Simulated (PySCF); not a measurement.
Run report: C₁₇H₂₂NS (charge +1), excited-state calculation

C₁₇H₂₂NS, charge +1, computed with TDA PBE0/6-31G*, vertical, gas phase, core orbitals frozen in the response, virtual orbitals cut by energy (PySCF 2.14.0).

The geometry comes from this level: GFN2-xTB.

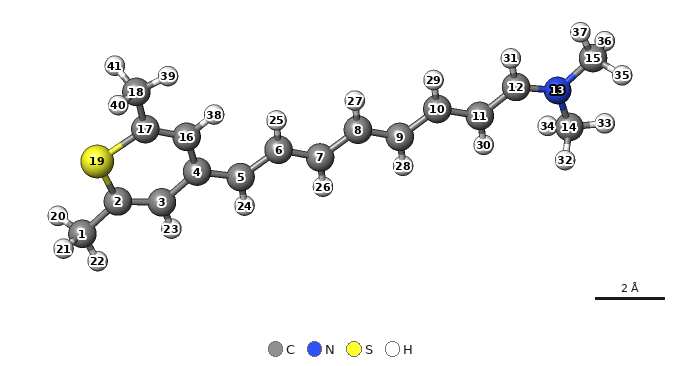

Figure 1. The structure (ball-and-stick view, seen at a tilt; atoms are numbered from 1 in the order of the input). Bond lengths as drawn: C–C 1.35 to 1.49 Å, C–H 1.08 to 1.09 Å, C–N 1.33 to 1.44 Å and C–S 1.74 Å.

**Input**
```
{"job": {"kind": "uv", "basis": "6-31G*", "grid": 1, "kgrid": 0, "vcut": 1.5, "nstates": 6, "ntriplets": 2, "tda": true, "delta": ["ip_vertical"], "pop": true, "xc": "PBE0"}, "charge": 1, "multiplicity": 1}
C     -7.466339    -1.977006    -0.298110
C     -6.395719    -0.948437    -0.174036
C     -5.078045    -1.242184    -0.106996
C     -4.006682    -0.305093    -0.025542
C     -2.697594    -0.802618    -0.009082
C     -1.520512    -0.076202    -0.012420
C     -0.263275    -0.666829    -0.027312
C      0.916817     0.055604    -0.056608
C      2.183574    -0.517181    -0.072490
C      3.349239     0.223752    -0.084190
C      4.630488    -0.325264    -0.078666
C      5.757914     0.467055    -0.087231
N      7.014859     0.045524    -0.083933
C      7.336154    -1.362077    -0.070859
C      8.122664     0.963890    -0.102187
C     -4.307144     1.085800     0.030346
C     -5.544130     1.630896    -0.008336
C     -5.797395     3.098857     0.045519
S     -6.994124     0.682865    -0.143677
H     -7.924272    -1.921950    -1.286225
H     -8.251333    -1.804494     0.436645
H     -7.063806    -2.976554    -0.159824
H     -4.806061    -2.289009    -0.130961
H     -2.599669    -1.880557    -0.018328
H     -1.554375     1.004742    -0.018603
H     -0.204435    -1.747155    -0.016337
H      0.851968     1.137362    -0.065549
H      2.258205    -1.596720    -0.069968
H      3.265685     1.303827    -0.094709
H      4.720459    -1.400557    -0.064875
H      5.628132     1.541955    -0.097548
H      6.931800    -1.840283     0.823288
H      8.415342    -1.487276    -0.076092
H      6.920821    -1.858224    -0.950016
H      8.749462     0.819811     0.780385
H      8.736003     0.798245    -0.990470
H      7.766399     1.991038    -0.112046
H     -3.478698     1.773163     0.116866
H     -4.888811     3.642350     0.289553
H     -6.559227     3.329111     0.788829
H     -6.164406     3.451314    -0.918858
```

The first line tells a small driver script what to run in PySCF; the rest is the geometry in Å.

Launch command:
```bash
OMP_NUM_THREADS=1 python <driver script> task.json out
```

**Log**
```
start: PBE on a coarse grid of 33321 points
cycle   1  E = -1112.6111832988  dE =  2.595e+00  |g| = 8.738e-01  |ddm| = 6.535e+00
cycle   2  E = -1111.8001630828  dE =  8.110e-01  |g| = 1.726e+00  |ddm| = 3.117e+00
cycle   3  E = -1112.6433966410  dE = -8.432e-01  |g| = 7.115e-01  |ddm| = 2.961e+00
cycle   4  E = -1112.8300039487  dE = -1.866e-01  |g| = 1.163e-01  |ddm| = 1.062e+00
cycle   5  E = -1112.8181125706  dE =  1.189e-02  |g| = 1.908e-01  |ddm| = 4.953e-01
cycle   6  E = -1112.8293592756  dE = -1.125e-02  |g| = 1.041e-01  |ddm| = 5.271e-01
cycle   7  E = -1112.8343193612  dE = -4.960e-03  |g| = 2.331e-02  |ddm| = 2.327e-01
cycle   8  E = -1112.8345153166  dE = -1.960e-04  |g| = 8.543e-03  |ddm| = 4.131e-02
final grid: 142912 points
cycle   9  E = -1112.7189755003  dE = -8.583e-03  |g| = 6.728e-02  |ddm| = 6.948e-01
cycle  10  E = -1112.7182113056  dE =  7.642e-04  |g| = 8.610e-02  |ddm| = 1.712e-01
cycle  11  E = -1112.7200942636  dE = -1.883e-03  |g| = 1.925e-02  |ddm| = 1.077e-01
cycle  12  E = -1112.7201856373  dE = -9.137e-05  |g| = 4.492e-03  |ddm| = 2.430e-02
cycle  13  E = -1112.7201915502  dE = -5.913e-06  |g| = 1.826e-03  |ddm| = 8.032e-03
cycle  14  E = -1112.7201953872  dE = -3.837e-06  |g| = 6.288e-04  |ddm| = 2.979e-03
cycle  15  E = -1112.7201946063  dE =  7.808e-07  |g| = 3.022e-04  |ddm| = 1.202e-03
cycle  16  E = -1112.7201954884  dE = -8.821e-07  |g| = 9.132e-05  |ddm| = 5.373e-04
converged SCF energy = -1112.7201954884
Vertical ionisation energy (delta-SCF) = 8.7992 eV   <S^2> = 0.849

Static polarisability (au): isotropic 477.837, principal 91.495 195.984 1146.032

Singlet excitations
state   eV       nm        f      main configurations
  1   2.8776    430.9   4.81300   H->L 0.95
  2   3.4923    355.0   0.03816   H-1->L 0.56, H->L+1 0.42
  3   3.8606    321.2   0.00442   H->L+2 0.97
  4   4.4731    277.2   0.11504   H-2->L 0.94
  5   4.7874    259.0   0.11057   H-3->L 0.43, H->L+1 0.21, H-1->L 0.16
  6   4.9099    252.5   0.08792   H-3->L 0.32, H->L+1 0.26, H-1->L 0.19

Triplet excitations (Tamm-Dancoff, eV): 1.0332 2.4106
```

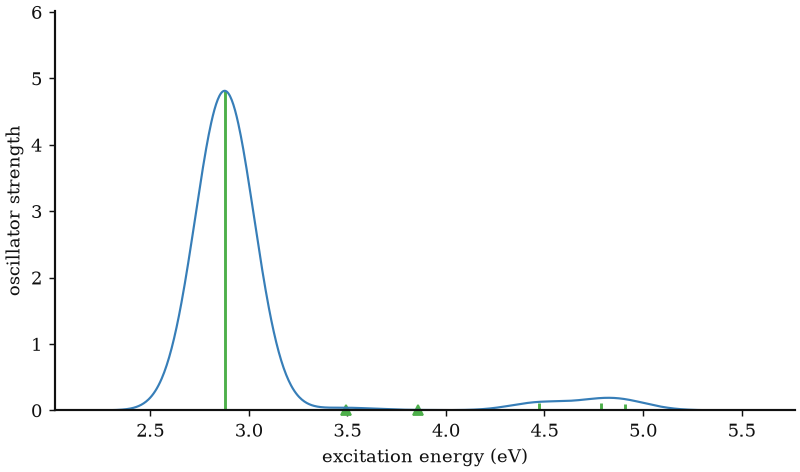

Figure 2. Computed excitations as sticks (degenerate states added up, dark ones marked on the axis), with a Gaussian envelope of 0.35 eV full width at half maximum, scaled to the tallest. Of the 6 states the lowest lies at 2.88 eV (f = 4.813); the strongest line is at 2.88 eV, or 431 nm (f = 4.813).

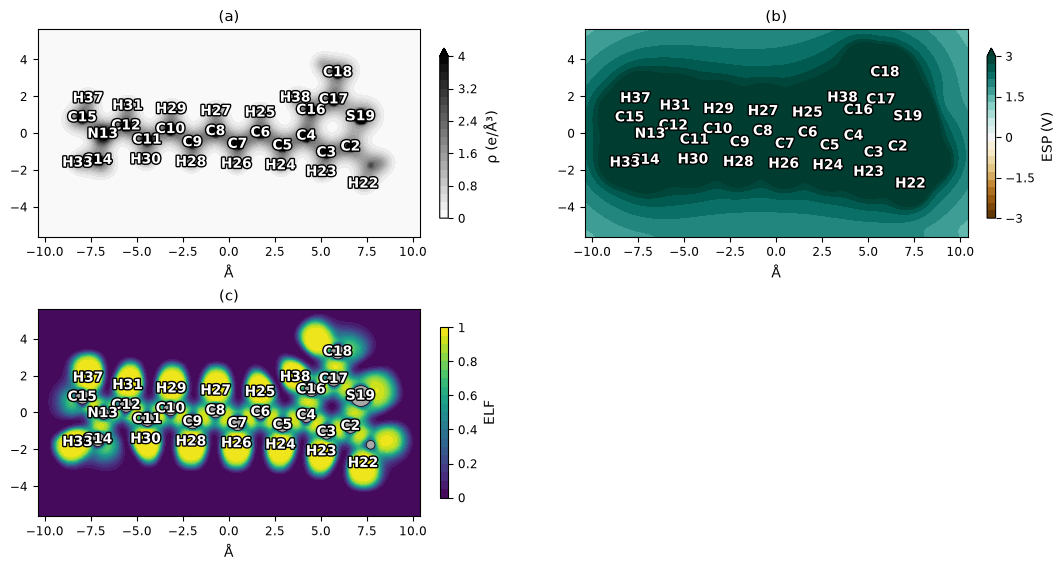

Figure 3. (a) electron density; (b) molecular electrostatic potential; (c) ELF on the plane of atoms C6, C5 and H24. Grey discs, where drawn, cover atomic cores. Atoms in the plane: C, N, S and H. C–C (1.35 Å): ρ at the midpoint is about 2.3 e/Å³; the ELF peaks at about 0.95 between the atoms (a double or triple bond). C–H (1.08 Å): ρ at the midpoint is about 2 e/Å³; the ELF climbs to about 1 towards the hydrogen, as it does in any bond to H (a covalent bond by its length). The potential has no marked negative region in this plane.

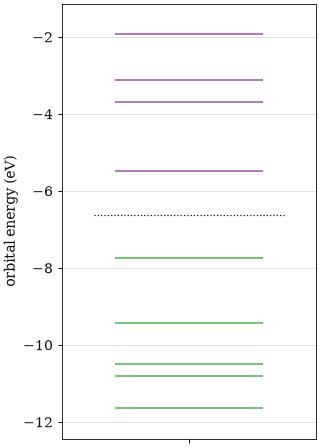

Figure 4. Orbital energies near the frontier; the dotted line parts filled from empty levels, and levels within 0.02 eV of each other stand side by side. Highest filled −7.74 eV, lowest empty −5.49 eV, 2.25 eV apart.

**Key numbers**

| quantity | value |
| --- | --- |
| outcome | converged |
| total energy | −1112.720195 hartree |
| HOMO | −7.74 eV |
| LUMO | −5.49 eV |
| mean polarisability | 477.84 a.u. |
| vertical ionisation energy | 8.80 eV |
| lowest singlet excitation | 2.88 eV |
| hardware | 1 CPU thread, shared host |
| wall time | 45 s |
| peak memory | 0.65 GiB |

Hardware used: one thread of Intel Xeon 6975P-C. The machine was shared with other jobs.
